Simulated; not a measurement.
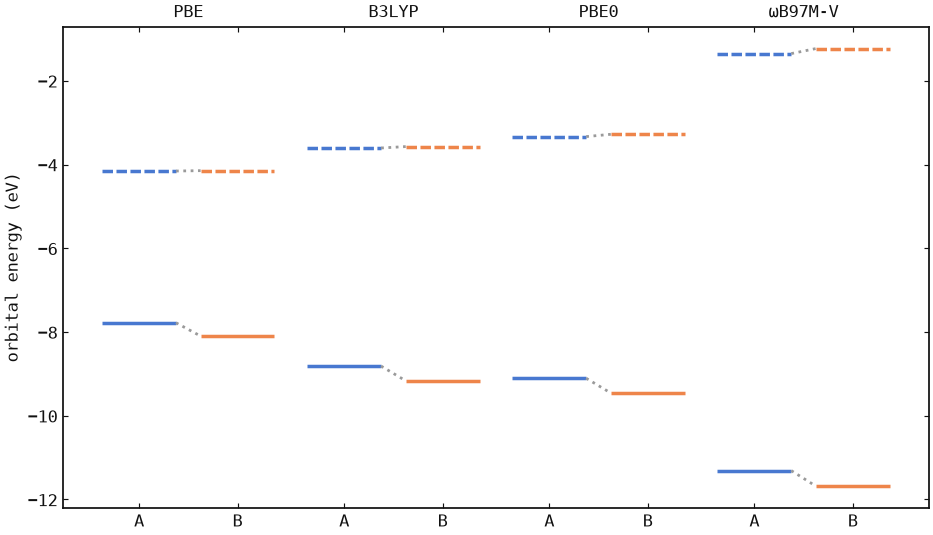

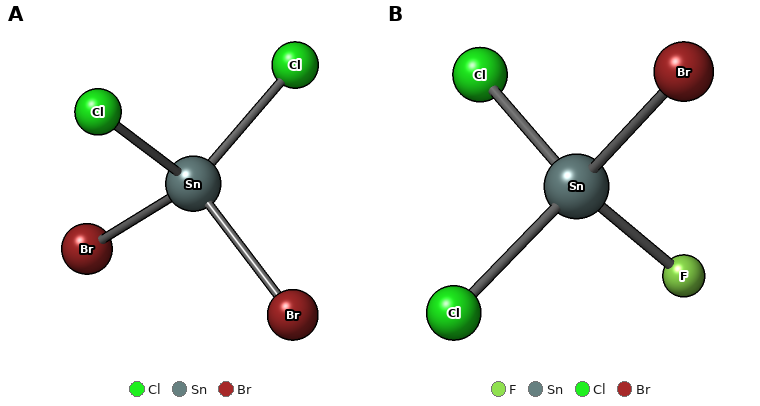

One change: A, SnBr₂Cl₂ (SMILES [Cl][Sn]([Cl])([Br])[Br]), becomes B, SnBrCl₂F (SMILES [F][Sn]([Cl])([Cl])[Br]). Br on Sn is replaced by F. HOMO (solid) and LUMO (dashed) computed in def2-TZVPP at PBE0-D4/def2-TZVP geometries, both minima by their frequencies, gas phase.

### What does the change do to HOMO and LUMO?

PBE: the HOMO falls by 0.32 eV, the LUMO hardly moves, and the separation goes from 3.62 to 3.95 eV. B3LYP: the HOMO falls by 0.35 eV, the LUMO rises by 0.03 eV, and the separation goes from 5.21 to 5.59 eV. PBE0: the HOMO falls by 0.35 eV, the LUMO rises by 0.05 eV, and the separation goes from 5.77 to 6.18 eV. ωB97M-V: the HOMO falls by 0.37 eV, the LUMO rises by 0.12 eV, and the separation goes from 9.96 to 10.45 eV.

### Do the functionals agree on the effect?

They agree on the direction for both levels; the HOMO shift lies between −0.37 and −0.32 eV and the LUMO shift between 0.01 and 0.12 eV, while the separations themselves differ by up to 6.5 eV between functionals.

Known limits of this run: core potentials past krypton; spin-orbit coupling is left out, and with Sn it can shift these values.
